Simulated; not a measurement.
# SbAs: a phonon dispersion with imaginary modes

SbAs (space group Fm3̄m, No. 225); a = 5.763 Å. The phonons were computed with PBEsol by density-functional perturbation theory on 4 × 4 × 4 wavevectors, at the computed lattice constants.

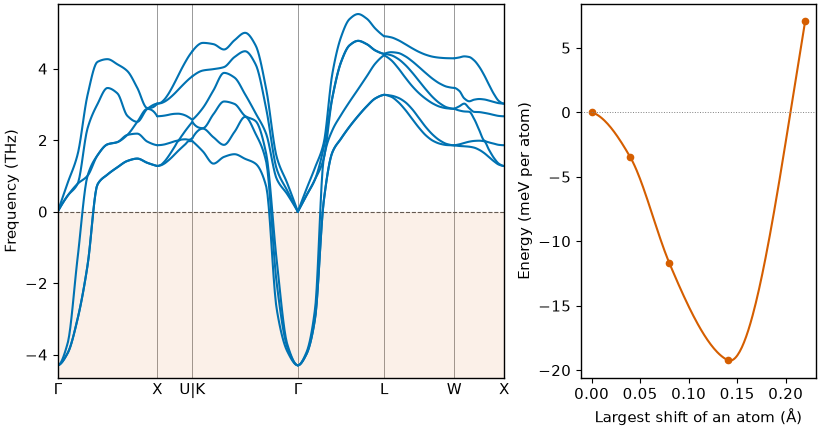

What lies below zero in the plot are imaginary frequencies. Three branches dip below zero; the softest mode has 4.30i THz, at Γ. In the harmonic approximation the energy therefore falls when the atoms are displaced along that mode, so this structure of SbAs isn't a minimum of the energy with PBEsol. The right-hand panel shows the energy as the atoms are moved along this pattern in the fixed cell: it falls to −19.2 meV per atom at a shift of about 0.14 Å and then rises again, one side of a double well. Vibrations at finite temperature, which this calculation leaves out, can still hold such a structure together.

This is a hypothetical crystal: its structure was drawn up for calculations, not measured.

Cost of the run (DFPT phonons, PBEsol, SbAs, 2 atoms, k-mesh 12×12×12, cutoff 420 eV, q-mesh 4×4×4): 5.1 min of wall time on 4 threads of Arm Neoverse V2, shared host.
